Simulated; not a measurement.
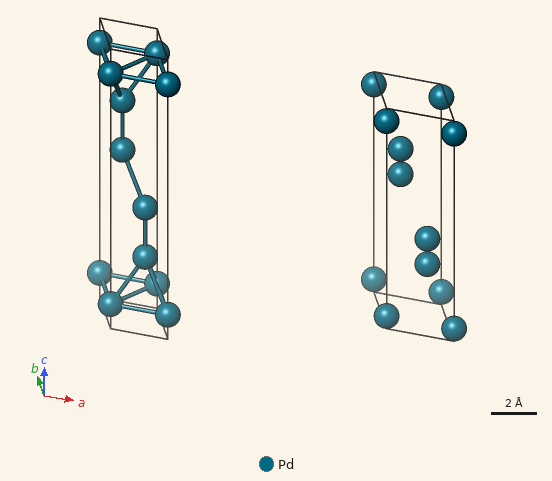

Two geometries of crystalline Pd (built on the O_166 type) (coarse preliminary run), drawn at one scale. One is the start of a relaxation, the other its converged end. The picture is a ball-and-stick view of the conventional cell (3 times the calculation's cell), seen from a free direction. Lengths and directions refer to the drawn axes.

These are results of an electronic-structure code, DFT PBE, scalar-relativistic, plane waves, PAW, not measurements. Set-up: plane-wave cutoff 420 eV; k-point mesh 6 × 6 × 6; occupations gaussian; smearing width 0.1 eV; no spin polarisation; cell and atoms relaxed; force threshold 0.04 eV/Å; at most 70 steps.

> Which one is relaxed?

The left one is the relaxed one. Case: O type (R-3m, No. 166). After 10 accepted moves (12 points after the start) the energy has fallen by 26216 meV per atom. Largest force component: 250 eV/Å at the start, 0.0062 eV/Å at the end. The pressure goes from 497.42 to −0.29 GPa. The SCF was repeated twice at an unchanged geometry on a basis and grid sized afresh for the cell, which shifted the energy by 30.7 meV per atom at most. The largest moves relative to the cell, 0.45 Å, are those of Pd atoms. Cell: a = b 3.229 → 2.739 Å (−15.2 %), c 11.600 → 14.720 Å (+26.9 %). Volume −8.7 %. Near-neighbour distances that change, for instance: Pd–Pd 1.339 → 2.593 Å, Pd–Pd 3.229 → 2.739 Å, Pd–Pd 3.141 → 2.802 Å. The space group stays R-3m (No. 166).

The PBE cell relaxation behind this (2 atoms in its input) took 18 s on one thread (processor not recorded). The program was a development build.
